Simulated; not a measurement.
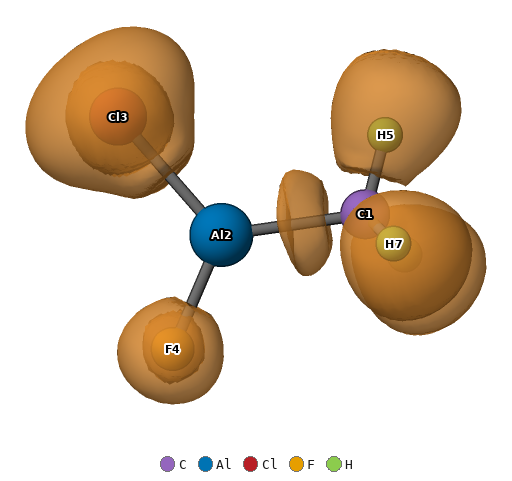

CH₃AlClF. Isosurface of the ELF at 0.8 (orange), seen across its widest extent. Core shells and regions of very low density are left out.

Geometry: B3LYP/6-31G*.

All numbers below come from isolated molecule in a Gaussian basis; Kohn-Sham density functional theory, functional PBE0.

```yaml
atoms:
  - { symbol: C, position_ang: [0.5910, 0.0384, -1.1993] }
  - { symbol: Al, position_ang: [1.6106, 0.0706, -2.8535] }
  - { symbol: Cl, position_ang: [3.1363, 1.4779, -3.2410] }
  - { symbol: F, position_ang: [1.3194, -1.0291, -4.0569] }
  - { symbol: H, position_ang: [0.9046, 0.8292, -0.5110] }
  - { symbol: H, position_ang: [0.7103, -0.9269, -0.6926] }
  - { symbol: H, position_ang: [-0.4789, 0.1642, -1.4046] }
```

Question: Where are the electrons localised?

Answer: At this value the surface marks out one region between bonded Al–C atoms (shared pairs), three regions around hydrogen nuclei, one region on Cl in which the atom's valence shell and bonds are merged and one region wrapped around F (its valence shell).

Values along some short contacts:
Al–F (1.66 Å): the ELF peaks at about 0.85 in the valence shell of F, 0.6 Å from its nucleus, and is about 0.30 at the midpoint. C–Al (1.94 Å): the ELF peaks at about 0.95 between the atoms, as expected for a polar covalent bond.

Run time: the run behind this (7 atoms in its input) took 18 s of wall time on one thread of Intel Xeon at 2.5 GHz (Skylake/Cascade Lake). Command: `dft run input.yaml --threads 1 --pin off --max-ram 2610MiB --events-out events.jsonl --progress --plain --runs-dir runs`. The host was shared with other jobs. The program was a development build.
